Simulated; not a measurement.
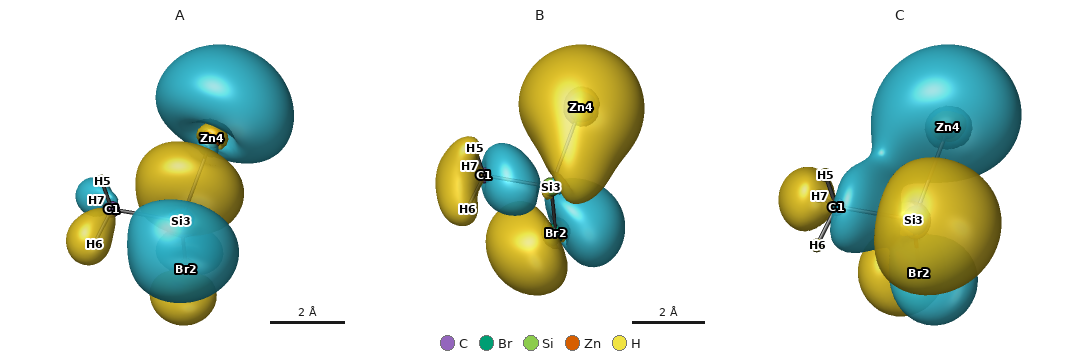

Figure 1: CH3BrSiZn. Three frontier orbitals at ±0.06 Å⁻³ᐟ² (yellow and cyan are the two phases), in no order.

Geometry: PBE0-D3(BJ)/def2-SVP.

Computed with isolated molecule in a Gaussian basis; Kohn-Sham density functional theory, functional PBE0.

Input file:

```
crystal:
  periodic: [false, false, false]
  atoms:
    - {symbol: C, position_ang: [-2.291321, 0.856344, -1.482361]}
    - {symbol: Br, position_ang: [-0.806944, 0.152657, 1.269502]}
    - {symbol: Si, position_ang: [-0.995383, -0.441324, -0.944237]}
    - {symbol: Zn, position_ang: [-2.556530, -2.524497, -0.634061]}
    - {symbol: H, position_ang: [-2.680236, 0.634268, -2.489815]}
    - {symbol: H, position_ang: [-1.759444, 1.824076, -1.535370]}
    - {symbol: H, position_ang: [-3.132057, 0.990070, -0.785328]}
basis:
  gaussian: {orbitals: def2-TZVPD}
hamiltonian: {xc: {name: PBE0}}
output: {forces: true, orbitals: {seedname: orbitals}}
```

Command:

```sh
dft run input.yaml --threads 2 --pin off --max-ram 4350MiB --events-out events.jsonl --progress --plain --runs-dir runs
```

Q: Which picture is the HOMO−1, the HOMO and the LUMO?

A: B is the HOMO−1 (−7.57 eV). It lies mainly on Br2 (about 45 %), Zn4 (about 30 %), Si3 (about 15 %) and C1 (about 10 %). C is the HOMO (−5.96 eV). It lies mainly on Si3 (about 45 %), Zn4 (about 30 %), Br2 (about 15 %) and C1 (about 10 %). A is the LUMO (−2.76 eV). Its weight (Hirshfeld) is mainly on Zn4 (about 45 %), Si3 (about 45 %) and Br2 (about 5 %).

Q: What is the HOMO–LUMO gap?

A: 3.20 eV between the orbital energies.

Timing: the run behind this (7 atoms in its input) needed 13 s of wall time on 2 threads of Arm Neoverse V2. The host was shared, so the time is rough. The program was a development build.
